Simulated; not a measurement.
# AlB3P4: what a guessed cell relaxes into, part 2 of 3

Where does this trial cell of AlB3P4 go when cell and atoms are let free?

DFT PBE, scalar-relativistic, plane waves, PAW.

### Step 3. Coarse relaxation

input.yaml, as its differences from that of step 2:

```diff
@@ -27 +27,6 @@
   eigenvalues: true
+relax:
+  adjacent_minimum: "off"
+  f_tol: 0.04
+  max_steps: 70
+  cell: { stress_tol: 0.4 }
```

Started as:

```bash
$ dft run input.yaml --threads 1 --pin off --max-ram 2560MiB --backend cpu --events-out ev --progress --plain --runs-dir out
```

Log:

```text
Warning: RAYON_NUM_THREADS=1 ignored (pool sized by the plan → 1); use --threads N
Engine: dft, x86_64-unknown-linux-gnu
Pseudopotentials: kind: paw
Pseudopotential: Al, paw, valence charge 3, recommended cutoff 420 eV (normal), Al.paw
Pseudopotential: B, paw, valence charge 3, recommended cutoff 420 eV (normal), B.paw
Pseudopotential: P, paw, valence charge 5, recommended cutoff 420 eV (normal), P.paw
Functional definition: PBE
  parameter kappa = 0.804
  parameter beta = 0.06672455060314922
  exchange = pbe_x(kappa = kappa, mu = beta*pi^2/3)
  correlation = pbe_c(beta = beta)
Crystal: 8 atoms, lattice volume = 118.907 Å³
Basis set: ecut = 420 eV, 2329 PW (Γ), exchange–correlation on 48×96×72 points (8 copies of the dense FFT grid, shifted against one another)
Bands: 24, of which v1, the nominal top of the filled ones, is band 16 counted from 1 (15 counted from 0)
Symmetry: 4 space group operations
Space group: Pmm2 (ITA 25), of the structure as read, at distance tolerance 4.9e-5 Å
k-points: 36 of 96 (time reversal used)
Non-local potential: Al, projectors of the file, l = 0: 2, l = 1: 2, l = 2: 1
Non-local potential: B, projectors of the file, l = 0: 2, l = 1: 2, l = 2: 1
Non-local potential: P, projectors of the file, l = 0: 2, l = 1: 2, l = 2: 2
PAW form: soft (Blöchl's): semilocal exchange-correlation on the pseudo side does not see the compensation charge
PAW one-centre angular grid: Al, 110 points (default); XC on 64 Gauss nodes
PAW one-centre angular grid: B, 110 points (default); XC on 64 Gauss nodes
PAW one-centre angular grid: P, 110 points (default); XC on 64 Gauss nodes
Initial density: superposition of atomic densities (neutral atoms: chi_scale 0, normalization atom), corrected by the library's trained network
Initial wavefunctions: pseudopotential atomic-orbital guess
Functional: x = pbe(κ = 0.804, μ = 0.2195149727645171), c = pbe(β = 0.06672455060314922)
SCF iter   1: F=—  HF=-4028.260043 eV  |F-HF|=—  |Δ(HF+E_count)|=         —  Δρ=1.66e-3  dr2=9.01e-3  ethr=1.77e-3  ⟨swp⟩=8.0  Hψ=5437  notcnv=0
preconditioner: auto → none  [insulator: Δε(μ)=1.082 eV  Ē_g=9.377 eV  σ=0.100 eV  W_gap=1.00  n_scr=16 (ndim 8)  ℏωp=19.3 eV  f_vac=0.000  D(μ)=0.00/eV (n_scr^D=0)  ε∞_Penn≈5.2]
SCF iter   2: F=—  HF=-4028.261977 eV  |F-HF|=—  |Δ(HF+E_count)|=   1.93e-3  Δρ=1.53e-3  dr2=1.02e-2  ethr=2.82e-5  ⟨swp⟩=2.4  Hψ=1704  notcnv=0  defer=1
SCF iter   3: F=—  HF=-4028.259982 eV  |F-HF|=—  |Δ(HF+E_count)|=   1.99e-3  Δρ=4.84e-4  dr2=3.22e-4  ethr=2.82e-5  ⟨swp⟩=2.0  Hψ=1093  notcnv=0  defer=1
SCF iter   4: F=—  HF=-4028.260073 eV  |F-HF|=—  |Δ(HF+E_count)|=   9.02e-5  Δρ=1.77e-4  dr2=2.72e-5  ethr=1.01e-6  ⟨swp⟩=2.3  Hψ=1253  notcnv=0  defer=1
SCF iter   5: F=—  HF=-4028.260039 eV  |F-HF|=—  |Δ(HF+E_count)|=   3.32e-5  Δρ=5.75e-5  dr2=5.11e-6  ethr=8.50e-8  ⟨swp⟩=2.0  Hψ=1303  notcnv=0  defer=1
SCF iter   6: F=—  HF=-4028.260040 eV  |F-HF|=—  |Δ(HF+E_count)|=   1.03e-6  Δρ=1.88e-5  dr2=2.81e-7  ethr=1.60e-8  ⟨swp⟩=2.2  Hψ=1291  notcnv=0  defer=1
SCF iter   7: F=-4028.260041 eV  HF=-4028.260041 eV  |F-HF|=1.96e-9  |Δ(HF+E_count)|=   3.22e-7  Δρ=4.76e-6  dr2=3.47e-8  ethr=3.13e-10  ⟨swp⟩=11.1  Hψ=4654  notcnv=0
SCF 1 converged in 7 iterations: F = -4028.260041 eV  dr2 = 3.47e-8
relax step   1: F+E_penalty+E_count = -4028.26004069 eV  Δ(F+E_penalty+E_count) = +0.000e0 eV  max|allowed force component| = 5.198e0 eV/Å  Δτ_max = 0.0000 Å  P = -3.010 GPa  Ω = 118.907 Å³  (7 SCF iters, dr2 threshold 1.00e-7 eV, accepted)
Crystal: 8 atoms, lattice volume = 115.323 Å³
Basis set: ecut = 420 eV, 2225 PW (Γ), exchange–correlation on 48×96×72 points (8 copies of the dense FFT grid, shifted against one another)
Initial density: handed on by an earlier stage of this run
Initial wavefunctions: those handed on with the density
iter 1 solved again at ethr=9.83e-4 eV; its pass at ethr=3.10e-3 eV (dr2=3.15e-1 eV) is discarded
SCF iter   1: F=—  HF=-4030.012726 eV  |F-HF|=—  |Δ(HF+E_count)|=         —  Δρ=1.53e-2  dr2=3.20e-1  ethr=9.83e-4  ⟨swp⟩=1.2  Hψ=6207  notcnv=0
preconditioner: auto → none  [insulator: Δε(μ)=1.030 eV  Ē_g=9.616 eV  σ=0.100 eV  W_gap=1.00  n_scr=16 (ndim 8)  ℏωp=19.6 eV  f_vac=0.000  D(μ)=0.00/eV (n_scr^D=0)  ε∞_Penn≈5.1]
SCF iter   2: F=—  HF=-4029.940634 eV  |F-HF|=—  |Δ(HF+E_count)|=   7.21e-2  Δρ=5.59e-3  dr2=2.93e-2  ethr=9.83e-4  ⟨swp⟩=3.2  Hψ=1701  notcnv=0
SCF iter   3: F=—  HF=-4029.937833 eV  |F-HF|=—  |Δ(HF+E_count)|=   2.80e-3  Δρ=2.74e-3  dr2=7.20e-3  ethr=9.16e-5  ⟨swp⟩=2.5  Hψ=1408  notcnv=0  defer=1
SCF iter   4: F=—  HF=-4029.937340 eV  |F-HF|=—  |Δ(HF+E_count)|=   4.93e-4  Δρ=6.60e-4  dr2=5.16e-4  ethr=2.25e-5  ⟨swp⟩=2.2  Hψ=1184  notcnv=0  defer=1
SCF iter   5: F=—  HF=-4029.937340 eV  |F-HF|=—  |Δ(HF+E_count)|=   2.14e-7  Δρ=1.38e-4  dr2=3.41e-5  ethr=1.61e-6  ⟨swp⟩=2.4  Hψ=1256  notcnv=0  defer=1
SCF iter   6: F=—  HF=-4029.937337 eV  |F-HF|=—  |Δ(HF+E_count)|=   3.48e-6  Δρ=3.61e-5  dr2=1.41e-6  ethr=1.06e-7  ⟨swp⟩=2.2  Hψ=1240  notcnv=0  defer=1
SCF iter   7: F=-4029.937337 eV  HF=-4029.937337 eV  |F-HF|=2.62e-8  |Δ(HF+E_count)|=   5.23e-8  Δρ=9.37e-6  dr2=6.02e-8  ethr=2.50e-9  ⟨swp⟩=9.5  Hψ=4665  notcnv=0
SCF 2 converged in 7 iterations: F = -4029.937337 eV  dr2 = 6.02e-8
relax step   2: F+E_penalty+E_count = -4029.93733677 eV  Δ(F+E_penalty+E_count) = -1.677e0 eV  max|allowed force component| = 1.703e0 eV/Å  Δτ_max = 0.1922 Å  P = -4.080 GPa  Ω = 115.323 Å³  energy of the carried Pulay correction = +1.661e-3 eV  (7 SCF iters, dr2 threshold 8.00e-7 eV, accepted)
Crystal: 8 atoms, lattice volume = 110.015 Å³
Basis set: ecut = 420 eV, 2161 PW (Γ), exchange–correlation on 48×96×72 points (8 copies of the dense FFT grid, shifted against one another)
iter 1 solved again at ethr=7.60e-4 eV; its pass at ethr=3.10e-3 eV (dr2=2.43e-1 eV) is discarded
SCF iter   1: F=—  HF=-4030.281769 eV  |F-HF|=—  |Δ(HF+E_count)|=         —  Δρ=1.32e-2  dr2=2.47e-1  ethr=7.60e-4  ⟨swp⟩=1.2  Hψ=6229  notcnv=0
preconditioner: auto → none  [insulator: Δε(μ)=0.139 eV  Ē_g=9.827 eV  σ=0.100 eV  W_gap=0.67  n_scr=16 (ndim 8)  ℏωp=20.0 eV  f_vac=0.000  D(μ)=0.34/eV (n_scr^D=0)  ε∞_Penn≈5.2]
SCF iter   2: F=—  HF=-4030.223960 eV  |F-HF|=—  |Δ(HF+E_count)|=   5.78e-2  Δρ=4.51e-3  dr2=2.02e-2  ethr=7.60e-4  ⟨swp⟩=3.3  Hψ=1651  notcnv=0
SCF iter   3: F=—  HF=-4030.222066 eV  |F-HF|=—  |Δ(HF+E_count)|=   1.89e-3  Δρ=2.09e-3  dr2=4.40e-3  ethr=6.33e-5  ⟨swp⟩=2.3  Hψ=1306  notcnv=0
SCF iter   4: F=—  HF=-4030.221778 eV  |F-HF|=—  |Δ(HF+E_count)|=   2.89e-4  Δρ=5.90e-4  dr2=2.63e-4  ethr=1.37e-5  ⟨swp⟩=2.2  Hψ=1213  notcnv=0
SCF iter   5: F=—  HF=-4030.221860 eV  |F-HF|=—  |Δ(HF+E_count)|=   8.27e-5  Δρ=1.12e-4  dr2=1.46e-5  ethr=8.21e-7  ⟨swp⟩=2.4  Hψ=1282  notcnv=0  defer=1
SCF iter   6: F=—  HF=-4030.221861 eV  |F-HF|=—  |Δ(HF+E_count)|=   5.51e-7  Δρ=3.16e-5  dr2=1.20e-6  ethr=4.57e-8  ⟨swp⟩=2.1  Hψ=1271  notcnv=0  defer=1
SCF iter   7: F=-4030.221861 eV  HF=-4030.221861 eV  |F-HF|=7.28e-9  |Δ(HF+E_count)|=   1.02e-8  Δρ=8.62e-6  dr2=6.17e-8  ethr=2.50e-9  ⟨swp⟩=8.4  Hψ=4412  notcnv=0
SCF 3 converged in 7 iterations: F = -4030.221861 eV  dr2 = 6.17e-8
relax step   3: F+E_penalty+E_count = -4030.22186082 eV  Δ(F+E_penalty+E_count) = -2.845e-1 eV  max|allowed force component| = 2.871e-1 eV/Å  Δτ_max = 0.1502 Å  P = +0.130 GPa  Ω = 110.015 Å³  energy of the carried Pulay correction = +4.216e-3 eV  (7 SCF iters, dr2 threshold 8.00e-7 eV, accepted)
Crystal: 8 atoms, lattice volume = 110.251 Å³
Basis set: ecut = 420 eV, 2137 PW (Γ), exchange–correlation on 48×96×72 points (8 copies of the dense FFT grid, shifted against one another)
iter 1 solved again at ethr=1.40e-5 eV; its pass at ethr=3.10e-3 eV (dr2=4.47e-3 eV) is discarded
SCF iter   1: F=—  HF=-4030.262066 eV  |F-HF|=—  |Δ(HF+E_count)|=         —  Δρ=2.08e-3  dr2=4.53e-3  ethr=1.40e-5  ⟨swp⟩=2.1  Hψ=5852  notcnv=0
preconditioner: auto → none  [insulator: Δε(μ)=0.407 eV  Ē_g=9.805 eV  σ=0.100 eV  W_gap=1.00  n_scr=16 (ndim 8)  ℏωp=20.0 eV  f_vac=0.000  D(μ)=0.01/eV (n_scr^D=0)  ε∞_Penn≈5.2]
SCF iter   2: F=—  HF=-4030.261650 eV  |F-HF|=—  |Δ(HF+E_count)|=   4.16e-4  Δρ=9.42e-4  dr2=5.58e-4  ethr=1.40e-5  ⟨swp⟩=2.6  Hψ=1287  notcnv=0
SCF iter   3: F=—  HF=-4030.261834 eV  |F-HF|=—  |Δ(HF+E_count)|=   1.84e-4  Δρ=3.60e-4  dr2=1.18e-4  ethr=1.74e-6  ⟨swp⟩=2.6  Hψ=1384  notcnv=0
SCF iter   4: F=—  HF=-4030.261851 eV  |F-HF|=—  |Δ(HF+E_count)|=   1.71e-5  Δρ=8.19e-5  dr2=9.22e-6  ethr=3.70e-7  ⟨swp⟩=2.2  Hψ=1245  notcnv=0
SCF iter   5: F=—  HF=-4030.261852 eV  |F-HF|=—  |Δ(HF+E_count)|=   7.54e-7  Δρ=2.12e-5  dr2=1.01e-6  ethr=2.88e-8  ⟨swp⟩=2.2  Hψ=1267  notcnv=0
SCF iter   6: F=-4030.261852 eV  HF=-4030.261852 eV  |F-HF|=8.73e-9  |Δ(HF+E_count)|=   9.83e-8  Δρ=5.84e-6  dr2=2.39e-8  ethr=2.50e-9  ⟨swp⟩=7.3  Hψ=3946  notcnv=0
SCF 4 converged in 6 iterations: F = -4030.261852 eV  dr2 = 2.39e-8
relax step   4: F+E_penalty+E_count = -4030.26185193 eV  Δ(F+E_penalty+E_count) = -3.999e-2 eV  max|allowed force component| = 1.683e-1 eV/Å  Δτ_max = 0.0140 Å  P = +0.148 GPa  Ω = 110.251 Å³  energy of the carried Pulay correction = +4.100e-3 eV  (6 SCF iters, dr2 threshold 8.00e-7 eV, accepted)
Crystal: 8 atoms, lattice volume = 110.393 Å³
iter 1 solved again at ethr=4.88e-7 eV; its pass at ethr=3.10e-3 eV (dr2=1.56e-4 eV) is discarded
SCF iter   1: F=—  HF=-4030.263764 eV  |F-HF|=—  |Δ(HF+E_count)|=         —  Δρ=4.22e-4  dr2=1.75e-4  ethr=4.88e-7  ⟨swp⟩=3.1  Hψ=5356  notcnv=0
preconditioner: auto → none  [insulator: Δε(μ)=0.424 eV  Ē_g=9.801 eV  σ=0.100 eV  W_gap=1.00  n_scr=16 (ndim 8)  ℏωp=20.0 eV  f_vac=0.000  D(μ)=0.00/eV (n_scr^D=0)  ε∞_Penn≈5.2]
SCF iter   2: F=—  HF=-4030.263773 eV  |F-HF|=—  |Δ(HF+E_count)|=   9.25e-6  Δρ=1.74e-4  dr2=2.24e-5  ethr=4.88e-7  ⟨swp⟩=2.4  Hψ=1273  notcnv=0
SCF iter   3: F=—  HF=-4030.263775 eV  |F-HF|=—  |Δ(HF+E_count)|=   2.07e-6  Δρ=6.34e-5  dr2=6.13e-6  ethr=7.02e-8  ⟨swp⟩=2.4  Hψ=1299  notcnv=0
iter 4 did not close the SCF: its close was put off for the readings that it lacked (scf_convergence_deferred on its scf_iter line)
SCF iter   4: F=-4030.263774 eV  HF=-4030.263774 eV  |F-HF|=2.86e-8  |Δ(HF+E_count)|=   6.26e-7  Δρ=1.96e-5  dr2=3.24e-7  ethr=1.92e-8  ⟨swp⟩=2.1  Hψ=1186  notcnv=0
iter 5 did not close the SCF: its close was put off for the readings that it lacked (scf_convergence_deferred on its scf_iter line)
SCF iter   5: F=-4030.263774 eV  HF=-4030.263774 eV  |F-HF|=4.52e-9  |Δ(HF+E_count)|=   7.27e-8  Δρ=4.13e-6  dr2=1.91e-8  ethr=1.01e-9  ⟨swp⟩=2.4  Hψ=1288  notcnv=0
SCF iter   6: F=-4030.263774 eV  HF=-4030.263774 eV  |F-HF|=8.73e-11  |Δ(HF+E_count)|=   2.59e-9  Δρ=9.92e-7  dr2=9.77e-10  ethr=5.97e-11  ⟨swp⟩=4.0  Hψ=3774  notcnv=0
SCF 5 converged in 6 iterations: F = -4030.263774 eV  dr2 = 9.77e-10
relax step   5: F+E_penalty+E_count = -4030.26377441 eV  Δ(F+E_penalty+E_count) = -1.922e-3 eV  max|allowed force component| = 4.202e-2 eV/Å  Δτ_max = 0.0060 Å  P = +0.006 GPa  Ω = 110.393 Å³  energy of the carried Pulay correction = +4.031e-3 eV  (6 SCF iters, dr2 threshold 8.00e-7 eV, accepted)
Crystal: 8 atoms, lattice volume = 110.397 Å³
iter 1 solved again at ethr=1.01e-7 eV; its pass at ethr=3.10e-3 eV (dr2=3.24e-5 eV) is discarded
SCF iter   1: F=—  HF=-4030.263826 eV  |F-HF|=—  |Δ(HF+E_count)|=         —  Δρ=1.91e-4  dr2=3.47e-5  ethr=1.01e-7  ⟨swp⟩=3.3  Hψ=5239  notcnv=0
preconditioner: auto → none  [insulator: Δε(μ)=0.429 eV  Ē_g=9.801 eV  σ=0.100 eV  W_gap=1.00  n_scr=16 (ndim 8)  ℏωp=20.0 eV  f_vac=0.000  D(μ)=0.00/eV (n_scr^D=0)  ε∞_Penn≈5.2]
SCF iter   2: F=—  HF=-4030.263862 eV  |F-HF|=—  |Δ(HF+E_count)|=   3.64e-5  Δρ=7.86e-5  dr2=4.08e-6  ethr=1.01e-7  ⟨swp⟩=2.7  Hψ=1359  notcnv=0
SCF iter   3: F=—  HF=-4030.263863 eV  |F-HF|=—  |Δ(HF+E_count)|=   8.89e-8  Δρ=1.87e-5  dr2=3.74e-7  ethr=1.28e-8  ⟨swp⟩=2.1  Hψ=1334  notcnv=0
iter 4 did not close the SCF: its close was put off for the readings that it lacked (scf_convergence_deferred on its scf_iter line)
SCF iter   4: F=-4030.263863 eV  HF=-4030.263863 eV  |F-HF|=5.44e-8  |Δ(HF+E_count)|=   7.42e-9  Δρ=5.55e-6  dr2=7.47e-8  ethr=1.17e-9  ⟨swp⟩=2.1  Hψ=1240  notcnv=0
iter 5 did not close the SCF: its close was put off for the readings that it lacked (scf_convergence_deferred on its scf_iter line)
SCF iter   5: F=-4030.263863 eV  HF=-4030.263863 eV  |F-HF|=2.83e-10  |Δ(HF+E_count)|=   1.14e-8  Δρ=1.48e-6  dr2=2.03e-9  ethr=2.33e-10  ⟨swp⟩=2.2  Hψ=1218  notcnv=0
SCF iter   6: F=-4030.263863 eV  HF=-4030.263863 eV  |F-HF|=1.23e-10  |Δ(HF+E_count)|=  3.46e-10  Δρ=4.71e-7  dr2=2.96e-10  ethr=6.33e-12  ⟨swp⟩=3.3  Hψ=3663  notcnv=0
SCF 6 converged in 6 iterations: F = -4030.263863 eV  dr2 = 2.96e-10
relax step   6: F+E_penalty+E_count = -4030.26386254 eV  Δ(F+E_penalty+E_count) = -8.814e-5 eV  max|allowed force component| = 5.032e-3 eV/Å  Δτ_max = 0.0036 Å  P = +0.006 GPa  Ω = 110.397 Å³  energy of the carried Pulay correction = +4.029e-3 eV  (6 SCF iters, dr2 threshold 1.10e-7 eV, accepted)
Initial wavefunctions: pseudopotential atomic-orbital guess (no wavefunctions were taken with the density)
iter 1 solved again at ethr=4.47e-7 eV; its pass at ethr=3.10e-3 eV (dr2=1.43e-4 eV) is discarded
SCF iter   1: F=—  HF=-4030.260743 eV  |F-HF|=—  |Δ(HF+E_count)|=         —  Δρ=9.36e-5  dr2=9.69e-7  ethr=4.47e-7  ⟨swp⟩=3.4  Hψ=7781  notcnv=0
preconditioner: auto → none  [insulator: Δε(μ)=0.428 eV  Ē_g=9.801 eV  σ=0.100 eV  W_gap=1.00  n_scr=16 (ndim 8)  ℏωp=20.0 eV  f_vac=0.000  D(μ)=0.00/eV (n_scr^D=0)  ε∞_Penn≈5.2]
SCF iter   2: F=—  HF=-4030.260794 eV  |F-HF|=—  |Δ(HF+E_count)|=   5.15e-5  Δρ=4.79e-5  dr2=2.44e-7  ethr=3.03e-9  ⟨swp⟩=2.4  Hψ=1498  notcnv=0
iter 3 did not close the SCF: its close was put off for the readings that it lacked (scf_convergence_deferred on its scf_iter line)
SCF iter   3: F=-4030.260797 eV  HF=-4030.260797 eV  |F-HF|=1.43e-8  |Δ(HF+E_count)|=   2.54e-6  Δρ=4.02e-6  dr2=4.77e-9  ethr=7.62e-10  ⟨swp⟩=2.0  Hψ=1440  notcnv=0
iter 4 did not close the SCF: its close was put off for the readings that it lacked (scf_convergence_deferred on its scf_iter line)
SCF iter   4: F=-4030.260797 eV  HF=-4030.260797 eV  |F-HF|=5.46e-10  |Δ(HF+E_count)|=   1.65e-8  Δρ=5.11e-7  dr2=7.50e-10  ethr=1.49e-11  ⟨swp⟩=2.0  Hψ=1474  notcnv=0
iter 5 did not close the SCF: its close was put off for the readings that it lacked (scf_convergence_deferred on its scf_iter line)
SCF iter   5: F=-4030.260797 eV  HF=-4030.260797 eV  |F-HF|=7.28e-12  |Δ(HF+E_count)|=  1.24e-10  Δρ=2.20e-7  dr2=3.90e-11  ethr=2.34e-12  ⟨swp⟩=2.1  Hψ=1254  notcnv=0
SCF iter   6: F=-4030.260797 eV  HF=-4030.260797 eV  |F-HF|=4.55e-13  |Δ(HF+E_count)|=  2.41e-11  Δρ=6.33e-8  dr2=4.37e-12  ethr=1.00e-12  ⟨swp⟩=4.1  Hψ=3131  notcnv=0
SCF 7 converged in 6 iterations: F = -4030.260797 eV  dr2 = 4.37e-12
relax step   7: F+E_penalty+E_count = -4030.26079684 eV  Δ(F+E_penalty+E_count) = +3.066e-3 eV  max|allowed force component| = 5.124e-3 eV/Å  Δτ_max = 0.0000 Å  P = -0.026 GPa  Ω = 110.397 Å³  stress off target by 5.31e-2 GPa  SCF on the basis re-selected at this cell (its energy is not comparable with the rows above)  (6 SCF iters)
basis re-selected at this cell: Δ(F+E_penalty+E_count) = +3.066e-3 eV, ΔP = -0.032 GPa vs the last step (what re-selecting the basis moved, of the pressure what is left beyond the Pulay correction that the steps carried, after the strain that the cell walked since its last selection, with what the two solves' SCF thresholds leave and, on support functions, any second-order correction that the steps lacked; it is no measure of the basis error at this ecutwfc). This SCF's stress stands 5.31e-2 GPa from its target on what of the cell is left free (relax.cell.stress_tol is 4.00e-1 GPa) and its largest allowed force component is 5.12e-3 eV/Å (relax.f_tol is 4.00e-2 eV/Å): within both
SCF converged after 6 iterations
Free energy (F): -4030.260797 eV
Harris-Foulkes:  -4030.260797 eV  (|F-HF|=4.55e-13)
Internal energy: -4030.260774 eV  (E = F + TS)
E sigma→0 (E₀):  -4030.260786 eV
Entropy (-TS):   -0.000022 eV (-0.003 meV/atom)
Fermi energy:    8.797225 eV
--- Per-component energies (eV) ---
  E_band       = 63.757820
  E_kinetic    = 452.432176
  E_local      = -323.468436  (includes V_loc(G=0)·N_el)
  E_nonlocal   = 180.190646
  E_hartree    = 92.783915
  E_xc         = -384.048194
  E_vxc        = -388.950434  (∫ρ·V_xc dr)
  E_paw        = -2980.840541  (= ΣΔE_a)
  E_vpaw       = -42.013946  (= ΣTr[D̂ρ^β])
  E_aug_tail   = 0.000001  (compensation charges beyond the density's cutoff)
  E_ewald      = -1067.310341
  E_smearing   = -0.000022  (= −TS)
  E_closure    = 0.000000  (closes the sum)
  Σ components = -4030.260797   (vs F -4030.260797, Δ=0.00e0)
--- Forces (eV/Å), atoms counted from 1 ---
  atom   1  Al     0.00000000     0.00000000    -0.00053592
  atom   2  B     -0.00000000     0.00000000    -0.00348733
  atom   3  B     -0.00000000    -0.00340746     0.00126688
  atom   4  B      0.00000000     0.00340746     0.00126688
  atom   5  P      0.00000000    -0.00163088     0.00203307
  atom   6  P      0.00000000     0.00163088     0.00203307
  atom   7  P      0.00000000     0.00000000     0.00254765
  atom   8  P      0.00000000     0.00000000    -0.00512393
  max |Σ_I F_I| component: 3.65e-7 eV/Å
--- Stress (GPa, compression-positive) ---
       -0.053129       0.000000      -0.000000
        0.000000       0.002635      -0.000000
       -0.000000      -0.000000      -0.028445
  P = ⅓ Tr σ = -0.0263 GPa (-0.263 kbar)
--- Band table (eV; the first three rows and the last of 36) ---
  k-point 0: bands = ["-6.4975", "-4.0653", "-3.7836", "-2.3727", "-0.0040", "1.6250", "2.4232", "3.2008", "3.3633", "4.1626", "4.4506", "5.7956", "6.7065", "7.8180", "8.0760", "8.5632", "8.9986", "9.3775", "11.1756", "11.2486", "11.3754", "11.4087", "11.7329", "13.8021"]
  k-point 1: bands = ["-6.1876", "-3.9434", "-3.9326", "-3.2348", "0.5565", "0.7025", "1.7843", "4.3613", "4.4355", "5.0358", "5.1520", "5.8475", "6.2975", "6.5890", "7.2334", "8.1812", "9.0909", "9.9758", "10.7516", "11.2489", "12.0438", "12.4641", "12.5257", "12.8768"]
  k-point 2: bands = ["-5.4968", "-4.9575", "-3.7774", "-3.2245", "-0.1163", "0.0104", "3.9595", "4.4066", "4.8655", "5.0070", "5.5234", "5.9017", "5.9552", "6.3364", "6.7962", "8.0613", "9.3139", "9.8985", "10.6749", "11.6190", "11.6956", "12.1763", "12.5827", "12.5830"]
  k-point 35: bands = ["-3.5377", "-3.2342", "-2.9065", "-2.5215", "-0.3646", "-0.1141", "0.7221", "1.5307", "3.3622", "3.5399", "3.7940", "4.6994", "5.0994", "5.3560", "5.3910", "5.4957", "11.3840", "11.4101", "11.6963", "12.1880", "12.2009", "12.3452", "12.4208", "13.7032"]
--- Relaxed structure (6 steps of the walk, 6 accepted, 1 SCFs on fresh bases) ---
  F+E_penalty+E_count = -4030.26079684 eV   max|allowed force component| = 5.124e-3 eV/Å   (the final SCF, on the basis selected at the relaxed cell)
  cell:  # Å, volume = 110.3970 Å³
    - [3.3502240684350437, -2.9960438744628487e-33, 3.1322276869384326e-33]
    - [-5.992087740309266e-33, 6.813299003577634, -1.4180701372181985e-17]
    - [4.429638872023927e-33, -1.0027270109234167e-17, 4.836440349253717]
  atoms:
    - { symbol: Al, position: [0.0, -2.821259910935605e-19, -0.0006528617693853943] }
    - { symbol: B, position: [-1.804116179312232e-49, 0.5, -0.00617029620978891] }
    - { symbol: B, position: [0.5, 0.7316106244761205, 0.4993304054588227] }
    - { symbol: B, position: [0.5, 0.2683893755238795, 0.4993304054588226] }
    - { symbol: P, position: [-3.4211388289180104e-49, 0.7203853377209413, 0.7303257381717447] }
    - { symbol: P, position: [-3.4211388289180104e-49, 0.27961466227905857, 0.7303257381717447] }
    - { symbol: P, position: [0.5, 0.5, 0.23170075726152872] }
    - { symbol: P, position: [0.5, 2.326699415319836e-18, 0.3158101134565102] }
```

Wall time 2.9 min (1 thread of Intel Xeon at 2.50GHz (Skylake/Cascade Lake), shared host); peak memory 0.4 GiB.

Step by step:

```
step  E - E(step 1) (eV/cell)  largest force component (eV/Å)  pressure (GPa)  volume (Å³)
   1                   0.0000                          5.1983           -3.01       118.91
   2                  -1.6773                          1.7032           -4.08       115.32
   3                  -1.9618                          0.2871            0.13       110.02
   4                  -2.0018                          0.1683            0.15       110.25
   5                  -2.0037                          0.0420            0.01       110.39
   6                  -2.0038                          0.0050            0.01       110.40
   7                  -2.0008                          0.0051           -0.03       110.40
```

Step 1 is the start. Step 7 repeats the geometry before it on a plane-wave basis chosen anew for that cell, so its energy need not be comparable with the rows above.

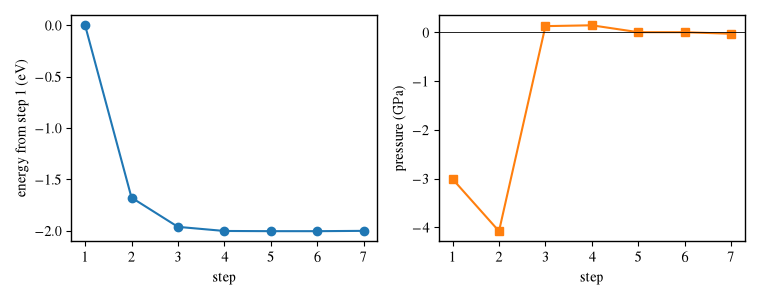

Energy and pressure along the relaxation.

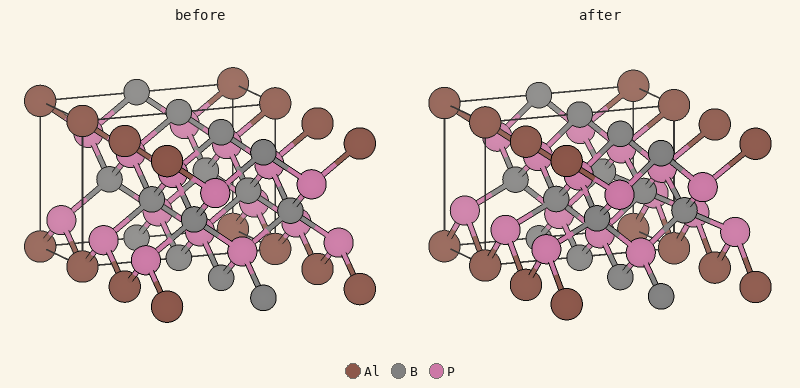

Before and after, at one scale.

|  | before | after | change |
| --- | --- | --- | --- |
| a (Å) | 3.477 | 3.350 | -3.6 % |
| b (Å) | 6.954 | 6.813 | -2.0 % |
| c (Å) | 4.917 | 4.836 | -1.6 % |
| volume (Å³/atom) | 14.86 | 13.80 | -7.2 % |
| shortest distance (Å) | 2.129 | 1.969 | -7.5 % |
| space group (0.01 Å) | Pmm2 | Pmm2 | same |

The run keeps the 4 symmetry operations of the start, so it could not have lowered the symmetry.

(Continued in part 3 of 3.)
